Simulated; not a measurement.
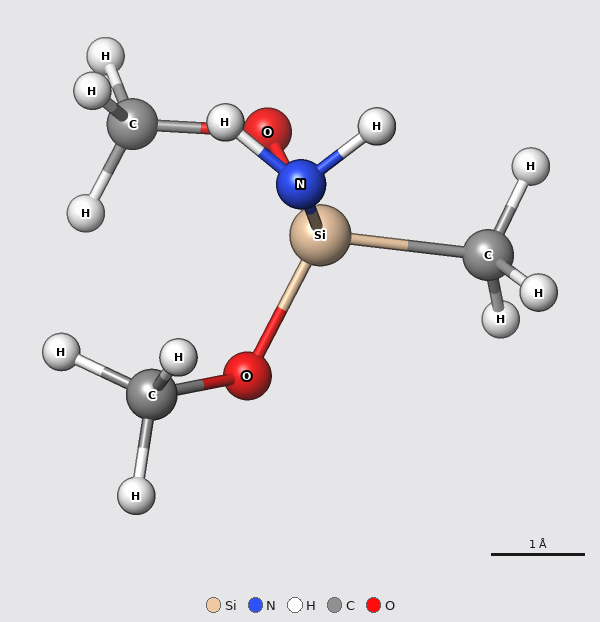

Fig. 1: The structure as given in the input (ball-and-stick view, seen at a tilt).

## Run report: C₃H₁₁NO₂Si, molecular dynamics (part 1 of 3)

System: C₃H₁₁NO₂Si.
Method: RKS PBE-D4/STO-3G.

It belongs to a series of runs on one base structure; here: dynamics from the start.

## The input
```yaml
crystal:
  periodic: [false, false, false]
  atoms:
    - { symbol: Si, position_ang: [0.059359, -0.101803, -0.065914] }
    - { symbol: "N", position_ang: [-0.108185, -0.331064, 1.709003] }
    - { symbol: H, position_ang: [-0.977783, 0.177878, 2.044879] }
    - { symbol: H, position_ang: [0.671256, 0.215084, 2.179571] }
    - { symbol: C, position_ang: [1.868905, 0.043576, -0.537923] }
    - { symbol: H, position_ang: [2.491972, -0.633819, 0.069399] }
    - { symbol: H, position_ang: [2.019712, -0.220684, -1.597696] }
    - { symbol: H, position_ang: [2.238683, 1.072345, -0.392155] }
    - { symbol: O, position_ang: [-0.662405, 1.358851, -0.674238] }
    - { symbol: C, position_ang: [-2.127448, 1.293659, -0.616443] }
    - { symbol: H, position_ang: [-2.541318, 1.173952, 0.419727] }
    - { symbol: H, position_ang: [-2.517647, 2.259515, -1.012731] }
    - { symbol: H, position_ang: [-2.565492, 0.474861, -1.242812] }
    - { symbol: O, position_ang: [-0.613964, -1.477711, -0.869206] }
    - { symbol: C, position_ang: [-1.579819, -2.185795, -0.017515] }
    - { symbol: H, position_ang: [-1.273782, -2.212482, 1.058645] }
    - { symbol: H, position_ang: [-2.608664, -1.742649, -0.067025] }
    - { symbol: H, position_ang: [-1.652978, -3.233014, -0.392167] }
basis:
  gaussian: { orbitals: STO-3G }
hamiltonian:
  xc: pbe
  dispersion: d4
md:
  timestep: 1.0
  n_steps: 250
  ensemble: nvt_langevin
  temperature: 500.0
  initial_velocities: maxwell_boltzmann
  seed: 371426
  friction: 0.02
```

Run on 1 thread of Arm Neoverse V2, 24 GiB of memory available, shared host.

Run as:
```bash
dft run input.yaml --threads 1 --pin off --max-ram 2048MiB --backend cpu --events-out ev --progress --plain --runs-dir out
```

## What the program printed
```
Engine: dft, aarch64-unknown-linux-gnu
Functional definition: PBE
  parameter kappa = 0.804
  parameter beta = 0.06672455060314922
  exchange = pbe_x(kappa = kappa, mu = beta*pi^2/3)
  correlation = pbe_c(beta = beta)
749 factors; integrals over basis functions are off by at most 1.0e-5 eV
mean field evaluation 1: about -16528.6709 eV, gradient 3.4e1 eV
mean field evaluation 2: about -16524.9683 eV, gradient 4.9e1 eV
mean field evaluation 4: about -16532.3502 eV, gradient 2.5e0 eV
mean field evaluation 8: about -16532.1929 eV, gradient 5.9e-2 eV
mean field evaluation 16: about -16532.1929 eV, gradient 3.2e-5 eV
mean field -16532.19287266 eV, -607.5468821474 hartree, gradient 3.2e-5 eV, S^2 0.000000; 0 other end points of the search recorded, 0 dependent functions left out
the calculation of the forces begins
reference -16532.19290444 eV, -607.5468833155 hartree; 33, 33 occupied and 17, 17 virtual orbitals, 749 factors
md step     0: t =     0.00 fs  T =   472.2 K  F+E_penalty+E_count = -16532.60840729 eV  E_kin = 1.098710 eV  (25 SCF iters)
these checks for a lower state are left out or cut short: starts, cluster_reference, orbital_swaps, neighbouring_geometries, increment
749 factors; integrals over basis functions are off by at most 1.1e-5 eV
mean field -16532.08560300 eV, -607.5429400601 hartree, gradient 1.5e-5 eV, S^2 0.000000; 0 other end points of the search recorded, 0 dependent functions left out
the calculation of the forces begins
reference -16532.08563470 eV, -607.5429412252 hartree; 33, 33 occupied and 17, 17 virtual orbitals, 749 factors
md step     1: t =     1.00 fs  T =   469.6 K  F+E_penalty+E_count = -16532.50234200 eV  E_kin = 1.092707 eV  (27 SCF iters, 3 dispersion substeps)
[... from here on the SCF iterations and repeated set-up lines of each step are left out, up to the last step ...]
md step     2: t =     2.00 fs  T =   371.0 K  F+E_penalty+E_count = -16532.28997310 eV  E_kin = 0.863284 eV  (26 SCF iters, 3 dispersion substeps)
md step     3: t =     3.00 fs  T =   300.2 K  F+E_penalty+E_count = -16532.15640277 eV  E_kin = 0.698570 eV  (27 SCF iters, 3 dispersion substeps)
md step     4: t =     4.00 fs  T =   261.2 K  F+E_penalty+E_count = -16532.13590093 eV  E_kin = 0.607783 eV  (27 SCF iters, 3 dispersion substeps)
md step     5: t =     5.00 fs  T =   258.1 K  F+E_penalty+E_count = -16532.10315599 eV  E_kin = 0.600611 eV  (28 SCF iters, 3 dispersion substeps)
md step     6: t =     6.00 fs  T =   265.8 K  F+E_penalty+E_count = -16532.04170823 eV  E_kin = 0.618401 eV  (28 SCF iters, 3 dispersion substeps)
md step     7: t =     7.00 fs  T =   269.1 K  F+E_penalty+E_count = -16532.03550484 eV  E_kin = 0.626113 eV  (28 SCF iters, 3 dispersion substeps)
md step     8: t =     8.00 fs  T =   289.5 K  F+E_penalty+E_count = -16532.08931849 eV  E_kin = 0.673516 eV  (28 SCF iters, 3 dispersion substeps)
md step     9: t =     9.00 fs  T =   313.8 K  F+E_penalty+E_count = -16532.11091973 eV  E_kin = 0.730159 eV  (28 SCF iters, 3 dispersion substeps)
md step    10: t =    10.00 fs  T =   302.3 K  F+E_penalty+E_count = -16532.07675425 eV  E_kin = 0.703317 eV  (28 SCF iters, 3 dispersion substeps)
md step    11: t =    11.00 fs  T =   286.0 K  F+E_penalty+E_count = -16532.02157411 eV  E_kin = 0.665536 eV  (28 SCF iters, 3 dispersion substeps)
md step    12: t =    12.00 fs  T =   251.7 K  F+E_penalty+E_count = -16531.97792239 eV  E_kin = 0.585648 eV  (28 SCF iters, 3 dispersion substeps)
md step    13: t =    13.00 fs  T =   211.0 K  F+E_penalty+E_count = -16531.95332033 eV  E_kin = 0.491040 eV  (28 SCF iters, 3 dispersion substeps)
md step    14: t =    14.00 fs  T =   248.9 K  F+E_penalty+E_count = -16531.92314201 eV  E_kin = 0.579041 eV  (28 SCF iters, 3 dispersion substeps)
md step    15: t =    15.00 fs  T =   256.9 K  F+E_penalty+E_count = -16531.88991956 eV  E_kin = 0.597666 eV  (28 SCF iters, 3 dispersion substeps)
md step    16: t =    16.00 fs  T =   244.1 K  F+E_penalty+E_count = -16531.88984544 eV  E_kin = 0.568015 eV  (28 SCF iters, 3 dispersion substeps)
md step    17: t =    17.00 fs  T =   269.6 K  F+E_penalty+E_count = -16531.93924929 eV  E_kin = 0.627186 eV  (27 SCF iters, 3 dispersion substeps)
md step    18: t =    18.00 fs  T =   350.2 K  F+E_penalty+E_count = -16532.01230848 eV  E_kin = 0.814796 eV  (26 SCF iters, 3 dispersion substeps)
md step    19: t =    19.00 fs  T =   416.1 K  F+E_penalty+E_count = -16532.02345750 eV  E_kin = 0.968184 eV  (28 SCF iters, 3 dispersion substeps)
md step    20: t =    20.00 fs  T =   382.0 K  F+E_penalty+E_count = -16531.96875738 eV  E_kin = 0.888851 eV  (28 SCF iters, 3 dispersion substeps)
md step    21: t =    21.00 fs  T =   375.8 K  F+E_penalty+E_count = -16531.96026913 eV  E_kin = 0.874407 eV  (27 SCF iters, 3 dispersion substeps)
md step    22: t =    22.00 fs  T =   393.6 K  F+E_penalty+E_count = -16531.99956087 eV  E_kin = 0.915767 eV  (27 SCF iters, 3 dispersion substeps)
md step    23: t =    23.00 fs  T =   391.4 K  F+E_penalty+E_count = -16531.99815006 eV  E_kin = 0.910715 eV  (27 SCF iters, 3 dispersion substeps)
md step    24: t =    24.00 fs  T =   360.0 K  F+E_penalty+E_count = -16531.91843498 eV  E_kin = 0.837495 eV  (28 SCF iters, 3 dispersion substeps)
md step    25: t =    25.00 fs  T =   302.8 K  F+E_penalty+E_count = -16531.81901717 eV  E_kin = 0.704559 eV  (28 SCF iters, 3 dispersion substeps)
md step    26: t =    26.00 fs  T =   303.0 K  F+E_penalty+E_count = -16531.80193529 eV  E_kin = 0.705014 eV  (28 SCF iters, 3 dispersion substeps)
md step    27: t =    27.00 fs  T =   301.5 K  F+E_penalty+E_count = -16531.87337413 eV  E_kin = 0.701402 eV  (28 SCF iters, 3 dispersion substeps)
md step    28: t =    28.00 fs  T =   363.7 K  F+E_penalty+E_count = -16531.97522164 eV  E_kin = 0.846154 eV  (28 SCF iters, 3 dispersion substeps)
md step    29: t =    29.00 fs  T =   396.9 K  F+E_penalty+E_count = -16532.06842306 eV  E_kin = 0.923552 eV  (27 SCF iters, 3 dispersion substeps)
md step    30: t =    30.00 fs  T =   448.5 K  F+E_penalty+E_count = -16532.13033704 eV  E_kin = 1.043569 eV  (27 SCF iters, 3 dispersion substeps)
md step    31: t =    31.00 fs  T =   462.0 K  F+E_penalty+E_count = -16532.12563379 eV  E_kin = 1.074831 eV  (28 SCF iters, 3 dispersion substeps)
md step    32: t =    32.00 fs  T =   433.9 K  F+E_penalty+E_count = -16532.06116972 eV  E_kin = 1.009542 eV  (28 SCF iters, 3 dispersion substeps)
md step    33: t =    33.00 fs  T =   389.9 K  F+E_penalty+E_count = -16531.99561478 eV  E_kin = 0.907128 eV  (28 SCF iters, 3 dispersion substeps)
md step    34: t =    34.00 fs  T =   414.6 K  F+E_penalty+E_count = -16531.92577404 eV  E_kin = 0.964688 eV  (28 SCF iters, 3 dispersion substeps)
md step    35: t =    35.00 fs  T =   384.4 K  F+E_penalty+E_count = -16531.81050717 eV  E_kin = 0.894391 eV  (28 SCF iters, 3 dispersion substeps)
md step    36: t =    36.00 fs  T =   332.2 K  F+E_penalty+E_count = -16531.67195598 eV  E_kin = 0.772852 eV  (28 SCF iters, 3 dispersion substeps)
md step    37: t =    37.00 fs  T =   322.5 K  F+E_penalty+E_count = -16531.60625496 eV  E_kin = 0.750364 eV  (26 SCF iters, 3 dispersion substeps)
md step    38: t =    38.00 fs  T =   363.0 K  F+E_penalty+E_count = -16531.68822856 eV  E_kin = 0.844544 eV  (28 SCF iters, 3 dispersion substeps)
md step    39: t =    39.00 fs  T =   438.9 K  F+E_penalty+E_count = -16531.84064130 eV  E_kin = 1.021096 eV  (28 SCF iters, 3 dispersion substeps)
md step    40: t =    40.00 fs  T =   510.1 K  F+E_penalty+E_count = -16531.94756950 eV  E_kin = 1.186818 eV  (28 SCF iters, 3 dispersion substeps)
md step    41: t =    41.00 fs  T =   494.1 K  F+E_penalty+E_count = -16531.96142355 eV  E_kin = 1.149700 eV  (28 SCF iters, 3 dispersion substeps)
md step    42: t =    42.00 fs  T =   462.0 K  F+E_penalty+E_count = -16531.92302431 eV  E_kin = 1.074998 eV  (27 SCF iters, 3 dispersion substeps)
md step    43: t =    43.00 fs  T =   442.2 K  F+E_penalty+E_count = -16531.88539999 eV  E_kin = 1.028875 eV  (27 SCF iters, 3 dispersion substeps)
md step    44: t =    44.00 fs  T =   416.2 K  F+E_penalty+E_count = -16531.82242175 eV  E_kin = 0.968369 eV  (28 SCF iters, 3 dispersion substeps)
md step    45: t =    45.00 fs  T =   399.9 K  F+E_penalty+E_count = -16531.72546532 eV  E_kin = 0.930345 eV  (27 SCF iters, 3 dispersion substeps)
md step    46: t =    46.00 fs  T =   401.5 K  F+E_penalty+E_count = -16531.61232375 eV  E_kin = 0.934185 eV  (28 SCF iters, 3 dispersion substeps)
md step    47: t =    47.00 fs  T =   377.2 K  F+E_penalty+E_count = -16531.56040333 eV  E_kin = 0.877696 eV  (27 SCF iters, 3 dispersion substeps)
md step    48: t =    48.00 fs  T =   431.1 K  F+E_penalty+E_count = -16531.64272513 eV  E_kin = 1.003069 eV  (28 SCF iters, 3 dispersion substeps)
md step    49: t =    49.00 fs  T =   470.7 K  F+E_penalty+E_count = -16531.81475602 eV  E_kin = 1.095093 eV  (28 SCF iters, 3 dispersion substeps)
md step    50: t =    50.00 fs  T =   467.6 K  F+E_penalty+E_count = -16531.91832018 eV  E_kin = 1.087916 eV  (27 SCF iters, 3 dispersion substeps)
md step    51: t =    51.00 fs  T =   460.0 K  F+E_penalty+E_count = -16531.84335243 eV  E_kin = 1.070224 eV  (27 SCF iters, 3 dispersion substeps)
md step    52: t =    52.00 fs  T =   425.4 K  F+E_penalty+E_count = -16531.73810593 eV  E_kin = 0.989660 eV  (28 SCF iters, 3 dispersion substeps)
md step    53: t =    53.00 fs  T =   428.9 K  F+E_penalty+E_count = -16531.78745138 eV  E_kin = 0.997978 eV  (28 SCF iters, 3 dispersion substeps)
md step    54: t =    54.00 fs  T =   469.1 K  F+E_penalty+E_count = -16531.85097969 eV  E_kin = 1.091363 eV  (27 SCF iters, 3 dispersion substeps)
md step    55: t =    55.00 fs  T =   478.5 K  F+E_penalty+E_count = -16531.77393180 eV  E_kin = 1.113326 eV  (28 SCF iters, 3 dispersion substeps)
md step    56: t =    56.00 fs  T =   425.9 K  F+E_penalty+E_count = -16531.60404201 eV  E_kin = 0.990902 eV  (26 SCF iters, 3 dispersion substeps)
md step    57: t =    57.00 fs  T =   361.4 K  F+E_penalty+E_count = -16531.50434560 eV  E_kin = 0.840944 eV  (28 SCF iters, 3 dispersion substeps)
md step    58: t =    58.00 fs  T =   350.4 K  F+E_penalty+E_count = -16531.56445845 eV  E_kin = 0.815163 eV  (27 SCF iters, 3 dispersion substeps)
md step    59: t =    59.00 fs  T =   394.7 K  F+E_penalty+E_count = -16531.75026130 eV  E_kin = 0.918284 eV  (28 SCF iters, 3 dispersion substeps)
md step    60: t =    60.00 fs  T =   501.4 K  F+E_penalty+E_count = -16531.89653902 eV  E_kin = 1.166577 eV  (28 SCF iters, 3 dispersion substeps)
md step    61: t =    61.00 fs  T =   481.2 K  F+E_penalty+E_count = -16531.85324369 eV  E_kin = 1.119638 eV  (27 SCF iters, 3 dispersion substeps)
md step    62: t =    62.00 fs  T =   438.7 K  F+E_penalty+E_count = -16531.74230060 eV  E_kin = 1.020672 eV  (27 SCF iters, 3 dispersion substeps)
md step    63: t =    63.00 fs  T =   470.4 K  F+E_penalty+E_count = -16531.74598779 eV  E_kin = 1.094395 eV  (27 SCF iters, 3 dispersion substeps)
md step    64: t =    64.00 fs  T =   456.0 K  F+E_penalty+E_count = -16531.77240419 eV  E_kin = 1.061027 eV  (27 SCF iters, 3 dispersion substeps)
md step    65: t =    65.00 fs  T =   409.6 K  F+E_penalty+E_count = -16531.67972385 eV  E_kin = 0.953111 eV  (27 SCF iters, 3 dispersion substeps)
md step    66: t =    66.00 fs  T =   358.4 K  F+E_penalty+E_count = -16531.53349134 eV  E_kin = 0.833995 eV  (27 SCF iters, 3 dispersion substeps)
md step    67: t =    67.00 fs  T =   365.7 K  F+E_penalty+E_count = -16531.45349487 eV  E_kin = 0.850761 eV  (27 SCF iters, 3 dispersion substeps)
md step    68: t =    68.00 fs  T =   395.6 K  F+E_penalty+E_count = -16531.46271392 eV  E_kin = 0.920365 eV  (27 SCF iters, 3 dispersion substeps)
md step    69: t =    69.00 fs  T =   414.0 K  F+E_penalty+E_count = -16531.53103686 eV  E_kin = 0.963343 eV  (28 SCF iters, 3 dispersion substeps)
md step    70: t =    70.00 fs  T =   437.3 K  F+E_penalty+E_count = -16531.61271719 eV  E_kin = 1.017349 eV  (28 SCF iters, 3 dispersion substeps)
md step    71: t =    71.00 fs  T =   459.8 K  F+E_penalty+E_count = -16531.60328636 eV  E_kin = 1.069719 eV  (28 SCF iters, 3 dispersion substeps)
md step    72: t =    72.00 fs  T =   397.8 K  F+E_penalty+E_count = -16531.50791221 eV  E_kin = 0.925464 eV  (28 SCF iters, 3 dispersion substeps)
md step    73: t =    73.00 fs  T =   379.8 K  F+E_penalty+E_count = -16531.53522014 eV  E_kin = 0.883743 eV  (28 SCF iters, 3 dispersion substeps)
md step    74: t =    74.00 fs  T =   384.5 K  F+E_penalty+E_count = -16531.65544439 eV  E_kin = 0.894716 eV  (28 SCF iters, 3 dispersion substeps)
md step    75: t =    75.00 fs  T =   441.6 K  F+E_penalty+E_count = -16531.66903316 eV  E_kin = 1.027419 eV  (26 SCF iters, 3 dispersion substeps)
md step    76: t =    76.00 fs  T =   371.9 K  F+E_penalty+E_count = -16531.56426774 eV  E_kin = 0.865330 eV  (28 SCF iters, 3 dispersion substeps)
md step    77: t =    77.00 fs  T =   335.0 K  F+E_penalty+E_count = -16531.51578055 eV  E_kin = 0.779398 eV  (28 SCF iters, 3 dispersion substeps)
md step    78: t =    78.00 fs  T =   382.0 K  F+E_penalty+E_count = -16531.59586788 eV  E_kin = 0.888825 eV  (28 SCF iters, 3 dispersion substeps)
md step    79: t =    79.00 fs  T =   460.0 K  F+E_penalty+E_count = -16531.76084372 eV  E_kin = 1.070370 eV  (28 SCF iters, 3 dispersion substeps)
md step    80: t =    80.00 fs  T =   510.5 K  F+E_penalty+E_count = -16531.87183538 eV  E_kin = 1.187872 eV  (28 SCF iters, 3 dispersion substeps)
md step    81: t =    81.00 fs  T =   487.8 K  F+E_penalty+E_count = -16531.83005833 eV  E_kin = 1.134898 eV  (27 SCF iters, 3 dispersion substeps)
md step    82: t =    82.00 fs  T =   463.8 K  F+E_penalty+E_count = -16531.76090917 eV  E_kin = 1.079030 eV  (27 SCF iters, 3 dispersion substeps)
md step    83: t =    83.00 fs  T =   496.6 K  F+E_penalty+E_count = -16531.78815292 eV  E_kin = 1.155481 eV  (27 SCF iters, 3 dispersion substeps)
md step    84: t =    84.00 fs  T =   488.9 K  F+E_penalty+E_count = -16531.78887136 eV  E_kin = 1.137426 eV  (27 SCF iters, 3 dispersion substeps)
md step    85: t =    85.00 fs  T =   459.9 K  F+E_penalty+E_count = -16531.68979272 eV  E_kin = 1.069986 eV  (28 SCF iters, 3 dispersion substeps)
md step    86: t =    86.00 fs  T =   447.6 K  F+E_penalty+E_count = -16531.57530274 eV  E_kin = 1.041396 eV  (28 SCF iters, 3 dispersion substeps)
md step    87: t =    87.00 fs  T =   427.9 K  F+E_penalty+E_count = -16531.52326256 eV  E_kin = 0.995533 eV  (28 SCF iters, 3 dispersion substeps)
md step    88: t =    88.00 fs  T =   419.6 K  F+E_penalty+E_count = -16531.57813386 eV  E_kin = 0.976263 eV  (27 SCF iters, 3 dispersion substeps)
md step    89: t =    89.00 fs  T =   471.6 K  F+E_penalty+E_count = -16531.69913769 eV  E_kin = 1.097204 eV  (27 SCF iters, 3 dispersion substeps)
md step    90: t =    90.00 fs  T =   530.3 K  F+E_penalty+E_count = -16531.76795667 eV  E_kin = 1.233875 eV  (27 SCF iters, 3 dispersion substeps)
md step    91: t =    91.00 fs  T =   536.8 K  F+E_penalty+E_count = -16531.74886241 eV  E_kin = 1.248860 eV  (27 SCF iters, 3 dispersion substeps)
md step    92: t =    92.00 fs  T =   497.2 K  F+E_penalty+E_count = -16531.72116013 eV  E_kin = 1.156833 eV  (27 SCF iters, 3 dispersion substeps)
md step    93: t =    93.00 fs  T =   526.1 K  F+E_penalty+E_count = -16531.74815399 eV  E_kin = 1.224037 eV  (27 SCF iters, 3 dispersion substeps)
md step    94: t =    94.00 fs  T =   520.5 K  F+E_penalty+E_count = -16531.75420536 eV  E_kin = 1.211070 eV  (26 SCF iters, 3 dispersion substeps)
md step    95: t =    95.00 fs  T =   500.1 K  F+E_penalty+E_count = -16531.68440724 eV  E_kin = 1.163533 eV  (28 SCF iters, 3 dispersion substeps)
md step    96: t =    96.00 fs  T =   482.1 K  F+E_penalty+E_count = -16531.62696477 eV  E_kin = 1.121742 eV  (28 SCF iters, 3 dispersion substeps)
md step    97: t =    97.00 fs  T =   491.0 K  F+E_penalty+E_count = -16531.65401527 eV  E_kin = 1.142493 eV  (27 SCF iters, 3 dispersion substeps)
md step    98: t =    98.00 fs  T =   480.4 K  F+E_penalty+E_count = -16531.78390568 eV  E_kin = 1.117843 eV  (27 SCF iters, 3 dispersion substeps)
md step    99: t =    99.00 fs  T =   565.3 K  F+E_penalty+E_count = -16531.92795795 eV  E_kin = 1.315322 eV  (27 SCF iters, 3 dispersion substeps)
md step   100: t =   100.00 fs  T =   559.6 K  F+E_penalty+E_count = -16531.93912950 eV  E_kin = 1.301984 eV  (27 SCF iters, 3 dispersion substeps)
md step   101: t =   101.00 fs  T =   525.3 K  F+E_penalty+E_count = -16531.82478918 eV  E_kin = 1.222213 eV  (27 SCF iters, 3 dispersion substeps)
md step   102: t =   102.00 fs  T =   443.3 K  F+E_penalty+E_count = -16531.71202029 eV  E_kin = 1.031334 eV  (27 SCF iters, 3 dispersion substeps)
md step   103: t =   103.00 fs  T =   444.4 K  F+E_penalty+E_count = -16531.61422747 eV  E_kin = 1.033891 eV  (27 SCF iters, 3 dispersion substeps)
md step   104: t =   104.00 fs  T =   387.8 K  F+E_penalty+E_count = -16531.50075334 eV  E_kin = 0.902295 eV  (28 SCF iters, 3 dispersion substeps)
md step   105: t =   105.00 fs  T =   360.3 K  F+E_penalty+E_count = -16531.40082782 eV  E_kin = 0.838317 eV  (28 SCF iters, 3 dispersion substeps)
md step   106: t =   106.00 fs  T =   320.1 K  F+E_penalty+E_count = -16531.32840967 eV  E_kin = 0.744736 eV  (28 SCF iters, 3 dispersion substeps)
md step   107: t =   107.00 fs  T =   292.1 K  F+E_penalty+E_count = -16531.33408646 eV  E_kin = 0.679617 eV  (28 SCF iters, 3 dispersion substeps)
md step   108: t =   108.00 fs  T =   361.0 K  F+E_penalty+E_count = -16531.45690121 eV  E_kin = 0.839942 eV  (28 SCF iters, 3 dispersion substeps)
md step   109: t =   109.00 fs  T =   476.4 K  F+E_penalty+E_count = -16531.62203243 eV  E_kin = 1.108338 eV  (28 SCF iters, 3 dispersion substeps)
md step   110: t =   110.00 fs  T =   518.0 K  F+E_penalty+E_count = -16531.73320363 eV  E_kin = 1.205314 eV  (28 SCF iters, 3 dispersion substeps)
md step   111: t =   111.00 fs  T =   512.3 K  F+E_penalty+E_count = -16531.75598050 eV  E_kin = 1.191877 eV  (27 SCF iters, 3 dispersion substeps)
md step   112: t =   112.00 fs  T =   531.0 K  F+E_penalty+E_count = -16531.72652217 eV  E_kin = 1.235580 eV  (27 SCF iters, 3 dispersion substeps)
md step   113: t =   113.00 fs  T =   560.1 K  F+E_penalty+E_count = -16531.65051269 eV  E_kin = 1.303156 eV  (26 SCF iters, 3 dispersion substeps)
md step   114: t =   114.00 fs  T =   489.1 K  F+E_penalty+E_count = -16531.51499921 eV  E_kin = 1.137880 eV  (28 SCF iters, 3 dispersion substeps)
md step   115: t =   115.00 fs  T =   440.2 K  F+E_penalty+E_count = -16531.41760125 eV  E_kin = 1.024235 eV  (26 SCF iters, 3 dispersion substeps)
md step   116: t =   116.00 fs  T =   404.4 K  F+E_penalty+E_count = -16531.38583295 eV  E_kin = 0.940827 eV  (28 SCF iters, 3 dispersion substeps)
md step   117: t =   117.00 fs  T =   438.2 K  F+E_penalty+E_count = -16531.44698943 eV  E_kin = 1.019632 eV  (28 SCF iters, 3 dispersion substeps)
md step   118: t =   118.00 fs  T =   519.2 K  F+E_penalty+E_count = -16531.60111882 eV  E_kin = 1.207962 eV  (27 SCF iters, 3 dispersion substeps)
md step   119: t =   119.00 fs  T =   545.1 K  F+E_penalty+E_count = -16531.71635206 eV  E_kin = 1.268234 eV  (28 SCF iters, 3 dispersion substeps)
md step   120: t =   120.00 fs  T =   550.1 K  F+E_penalty+E_count = -16531.71784227 eV  E_kin = 1.279840 eV  (28 SCF iters, 3 dispersion substeps)
md step   121: t =   121.00 fs  T =   592.0 K  F+E_penalty+E_count = -16531.71392594 eV  E_kin = 1.377396 eV  (28 SCF iters, 3 dispersion substeps)
md step   122: t =   122.00 fs  T =   615.3 K  F+E_penalty+E_count = -16531.84459155 eV  E_kin = 1.431691 eV  (27 SCF iters, 3 dispersion substeps)
```

The PBE-D4/STO-3G dynamics run behind this (18 atoms in its input) needed 17 min (wall time) on one thread of Arm Neoverse V2. The machine was shared, and the program was a development build.
